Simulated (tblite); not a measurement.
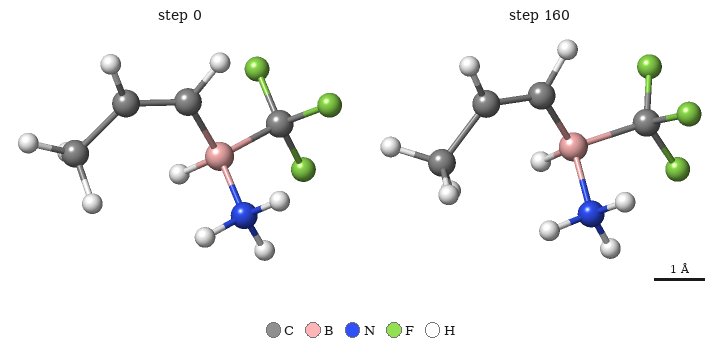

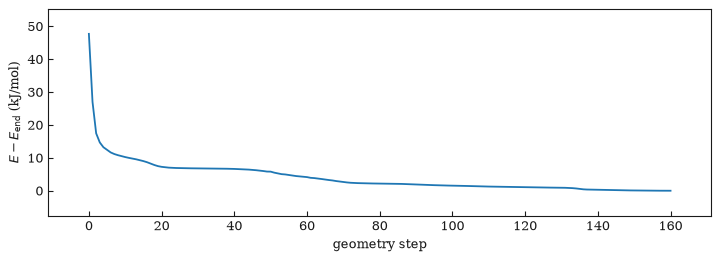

First and last geometry of a relaxation of C₄H₉BF₃N, with the history of the run. A ball-and-stick model, seen at a tilt.

Method: tblite, GFN2-xTB geometry optimisation, gas phase. 

### Read the history and describe the run.

It converged. An H atom moves most after the best rigid fit: 1.06 Å. By element the largest moves are H 1.06 Å, F 0.66 Å, C 0.41 Å, N 0.37 Å, B 0.35 Å. Some distances before and after: B–N 1.539 → 1.635 Å, C–F 1.387 → 1.342 Å, H–N 1.049 → 1.018 Å, C–H 1.115 → 1.093 Å. Bond angles that change, for instance: N–B–C 110.4° → 101.4°, B–C–F 109.4° → 116.7°, C–B–H 109.6° → 116.7°. Among other motions, groups turn about C–C by about 40°, B–C by about 25°. After 160 geometry steps the energy has fallen by 47.7 kJ/mol. Cost: 0.9 s on 1 thread of Arm Neoverse V2, on a shared host.

```csv
step,"E − E(0), kJ/mol"
0,0.00
1,-20.69
2,-30.25
3,-33.02
4,-34.48
5,-35.27
6,-36.06
7,-36.54
8,-36.89
9,-37.18
10,-37.47
18,-39.87
26,-40.85
34,-40.94
42,-41.17
49,-41.87
57,-43.24
65,-44.30
73,-45.35
81,-45.54
89,-45.76
97,-46.08
105,-46.28
113,-46.48
121,-46.63
128,-46.75
136,-47.27
144,-47.52
152,-47.64
160,-47.70
```
